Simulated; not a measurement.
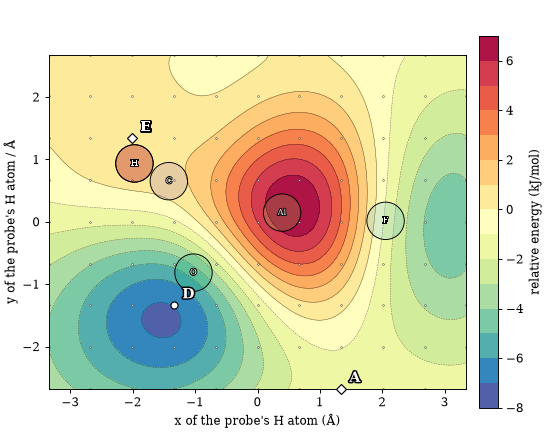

CH₂AlFO (SMILES [F][Al]1[CH2][O]1) with the probe H2O. The probe is moved over a plane parallel to the molecule's main plane, 3.01 Å above it. The first coordinate is: x of the probe's H atom; the second: y of the probe's H atom. Nothing is relaxed (molecule and probe rigid, the probe upright with H nearest the plane). Grid: 11 × 9 points. Points are written as (first, second). All energies are given in kJ/mol relative to molecule and probe far apart, each relaxed in its own basis (no counterpoise correction). The calculation used RKS B3LYP-D4/def2-SVPD.

In the figure: filled contours, dots at the grid points, labelled circles for the molecule's atoms, projected on the plane, lettered points. Between grid points the surface is interpolated.

**Is E the lowest point of the computed grid?**

No. E lies 7.8 kJ/mol above the lowest grid point, which is at (−1.34 Å, −1.34 Å). It is a local maximum.

**Rank the lettered points by energy, lowest first.**

D (−7.0 kJ/mol), A (−1.3 kJ/mol), E (0.8 kJ/mol).

Time and hardware: the run behind this (9 atoms in its input) needed 11 min (wall time) on one thread of Arm Neoverse V2. Launch command: `dft run input.yaml --threads 1 --pin off --max-ram 2560MiB --backend cpu --events-out ev --progress --plain --runs-dir out`. The host was shared, and the program was a development build.
